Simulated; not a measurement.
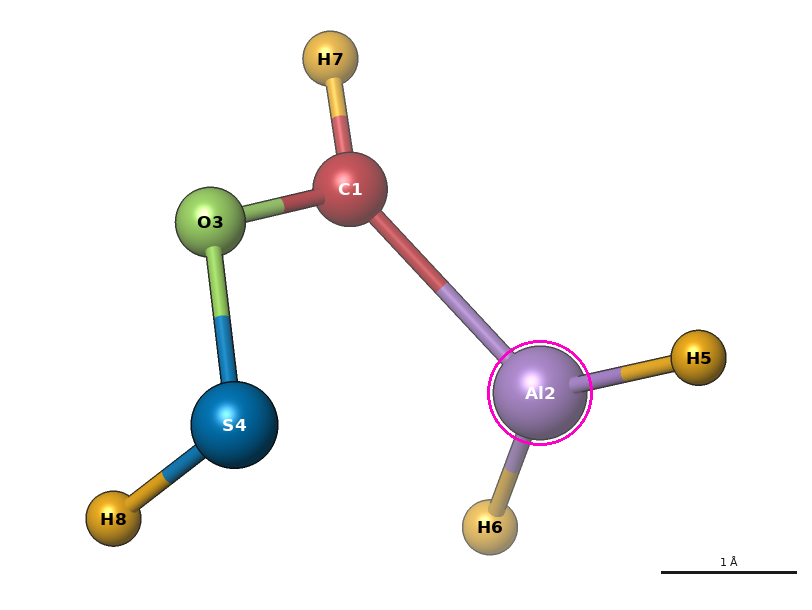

Orthographic view. Atoms fade into the background with distance from the viewer. The species has charge +1 and is a spin singlet. Computed geometry: PBE-D4/def2-SVP optimisation. No frequency run is at hand to confirm it as a minimum.

Question: Name the neighbours of the circled atom.

Answer: The circled atom is Al2; it is bonded to C1, H5, H6.

Question: Of Al2 and H5, which is nearer the viewer?

Answer: H5; the bond to Al2 points away from the viewer, so it looks shorter than its 1.58 Å.

Question: Which two atoms are farthest apart in space?

Answer: H5 and H8, 4.52 Å.

Question: Which atom is nearest the viewer?

Answer: S4, 1.3 Å in front of the mean position.

The run behind this (8 atoms in its input) took 64 s on 2 threads of Arm Neoverse V1. The host was shared with other jobs. The program was a development build.
